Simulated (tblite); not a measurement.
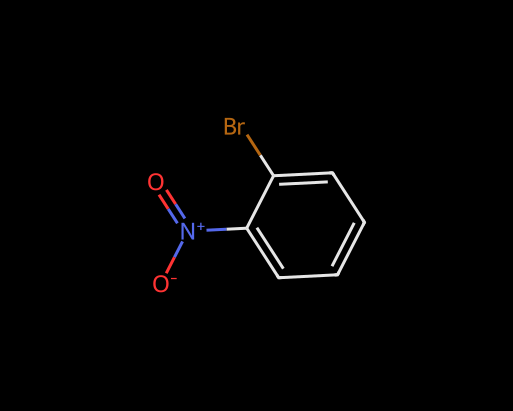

Simulated data, not a measurement (program: tblite).

A structural formula.

Question: Transcribe the drawing into SMILES.

Answer: O=[N+]([O-])c1ccccc1Br

Question: What is the molecular formula?

Answer: C6H4BrNO2.

Question: An optimisation with GFN2-xTB gave a structure of which point group?

Answer: C1. Other conformers may differ.

The GFN2-xTB harmonic vibrations run behind this (14 atoms in its input) needed 0.48 s on one thread of Intel Xeon 6975P-C, with a peak memory of 0.18 GiB. The host was shared with other jobs, which can slow a run.
